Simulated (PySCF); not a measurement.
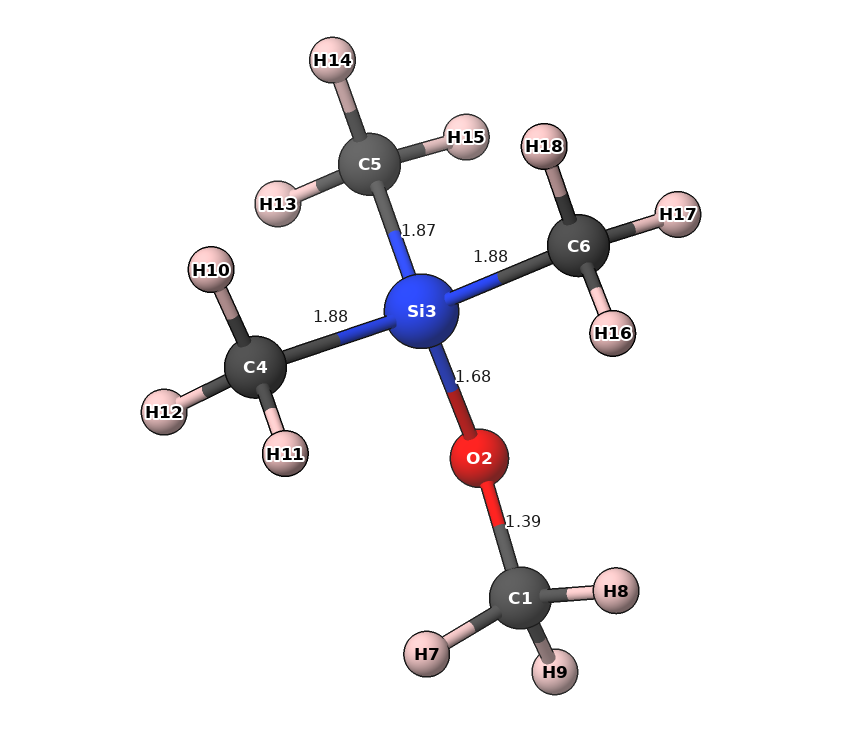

The numbers beside the sticks are distances in Å. Sticks don't show bond order. The computed structure is the end point of a PBE0-D3(BJ)/def2-SVP optimisation. No frequency run is at hand to confirm it as a minimum.

### Which of the marked bonds are single, double, triple or aromatic?

C1–O2 single; O2–Si3 single; Si3–C4 single; Si3–C5 single; Si3–C6 single.

### Give the structure as SMILES.

CO[Si](C)(C)C

The PBE0-D3(BJ)/def2-SVP geometry optimisation behind this (18 atoms in its input) took 60 s of wall time on one thread (processor not recorded).
